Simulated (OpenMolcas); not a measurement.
**C4H8 (isobutene): BP86/ANO-S-MB**

Aim: the vertical ionisation energy of C4H8 (isobutene) at BP86/ANO-S-MB, from 2 runs. 

Program for the calculation: OpenMolcas 26.06.

**1. The system as given**

C4H8 has 12 atoms, charge 0, and is taken as a singlet. SMILES: `C=C(C)C`. The coordinates come from a PBE0-D4/def2-TZVP relaxation.

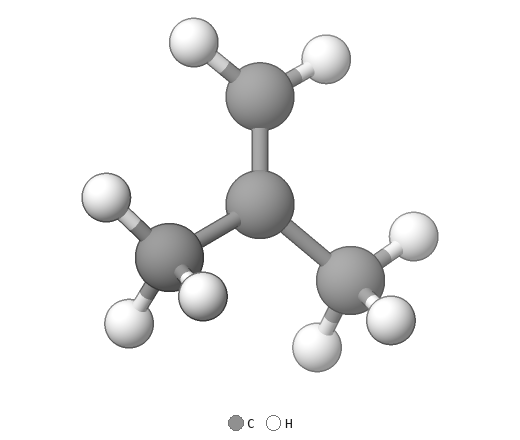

The structure, seen from a chosen angle (carbon grey, hydrogen white).

**2. A single-point energy at BP86/ANO-S-MB**

job.input reads:

```
&gateway
coord
12
bohr
C     -1.08492956     2.66731063    -0.47411339
C     -0.15138596     0.37169023    -0.06610262
C      0.10007990    -0.71010239     2.53297000
C      0.71639517    -1.29650330    -2.17626530
H     -1.25757494     3.43011748    -2.36850714
H     -1.70850139     3.85838611     1.07279752
H     -0.97636480    -2.46970197     2.70289417
H     -0.56538716     0.60148093     3.97656958
H      2.07233036    -1.18619999     2.94217130
H     -0.33701376    -3.07811819    -2.18406987
H      0.48055735    -0.39340318    -4.01362711
H      2.71183258    -1.79497526    -1.94471715
basis=ANO-S-MB
group=NoSym
&seward
&scf
ksdft=2
1.0 GGA_X_B88
1.0 GGA_C_P86
prorbitals=1 1
```

Launch:

```sh
$ export MOLCAS_MEM=1860
$ pymolcas job.input > job.log
```

Output, cut to the lines that bear on the results:

```text
--- Start Module: gateway ---
[...]
--- Stop Module: gateway /rc=_RC_ALL_IS_WELL_ ---
--- Start Module: seward ---
[...]
      Basis functions           28
--- Stop Module: seward /rc=_RC_ALL_IS_WELL_ ---
[...]
--- Start Module: scf ---
[...]
       Convergence after  12 Iterations
[...]
::    Total KS-DFT energy                            -156.8881724985
[...]
      Total spin, S                                     0.0000000000
[...]
      Total electronic charge=   32.000000
      Total            charge=   -0.000000
[...]
      Dipole Moment (debye):
      Origin of the operator (angstrom)=   -0.0436    0.1071   -0.0190
                   X=  2.6422E-01               Y= -6.5046E-01               Z=  1.1557E-01           Total=  7.1153E-01
      Quadrupole Moment (debye*angstrom):
[...]
--- Stop Module: scf /rc=_RC_ALL_IS_WELL_ ---
[...]
```

Wall time 7.5 s (1 thread of AMD EPYC 7R43 (Zen 3), shared host); peak memory 0.37 GiB.

**3. The doublet cation, same level**

job.input reads:

```
>>> EXPORT MOLCAS_PRINT=2

&GATEWAY
 Coord
 12
 bohr
 C     -1.08492956     2.66731063    -0.47411339
 C     -0.15138596     0.37169023    -0.06610262
 C      0.10007990    -0.71010239     2.53297000
 C      0.71639517    -1.29650330    -2.17626530
 H     -1.25757494     3.43011748    -2.36850714
 H     -1.70850139     3.85838611     1.07279752
 H     -0.97636480    -2.46970197     2.70289417
 H     -0.56538716     0.60148093     3.97656958
 H      2.07233036    -1.18619999     2.94217130
 H     -0.33701376    -3.07811819    -2.18406987
 H      0.48055735    -0.39340318    -4.01362711
 H      2.71183258    -1.79497526    -1.94471715
 Basis=ANO-S-MB
 Group=NoSym

&SEWARD

&SCF
 UHF
 Charge=1
 Spin=2
 KSDFT=2
 1.0 GGA_X_B88
 1.0 GGA_C_P86
 PrOrbitals=1 1
```

Launch:

```sh
$ export MOLCAS_MEM=1860
$ pymolcas job.input > job.log
```

Output, cut to the lines that bear on the results:

```text
--- Start Module: gateway ---
[...]
--- Stop Module: gateway /rc=_RC_ALL_IS_WELL_ ---
--- Start Module: seward ---
[...]
      Basis functions           28
--- Stop Module: seward /rc=_RC_ALL_IS_WELL_ ---
[...]
--- Start Module: scf ---
[...]
       Convergence after  16 Iterations
[...]
::    Total KS-DFT energy                            -156.4286706974
[...]
      Total spin, S                                     0.5004514033
[...]
      Total electronic charge=   31.000000
      Total            charge=    1.000000
[...]
      Dipole Moment (debye):
      Origin of the operator (angstrom)=   -0.0436    0.1071   -0.0190
                   X= -2.2896E-01               Y=  5.6242E-01               Z= -1.0001E-01           Total=  6.1542E-01
      Center of Charge (angstrom)
[...]
--- Stop Module: scf /rc=_RC_ALL_IS_WELL_ ---
[...]
```

Wall time 9.9 s (1 thread of AMD EPYC 7R43 (Zen 3), shared host); peak memory 0.37 GiB.

**4. What came out**

Level: BP86/ANO-S-MB.

| quantity | value |
| --- | --- |
| singlet C4H8: total energy | -156.88817 Eh |
| singlet C4H8: dipole moment | 0.71 D |
| singlet C4H8: HOMO energy | -8.81 eV |
| singlet C4H8: LUMO energy | -2.93 eV |
| singlet C4H8: HOMO–LUMO gap | 5.89 eV |
| doublet cation: total energy | -156.42867 Eh |
| doublet cation: HOMO energy (highest over α and β) | -17.19 eV |
| doublet cation: LUMO energy (lowest over α and β) | -16.05 eV |
| doublet cation: ⟨S²⟩ | 0.751 |
| vertical ionisation energy (to the doublet cation) | 12.504 eV |

Removing an electron at fixed nuclei costs 12.50 eV (288 kcal/mol). −ε(HOMO) before ionisation, 8.81 eV, is 3.69 eV below this ionisation energy. In a minimal basis such a difference can be off by several eV, whatever the method.
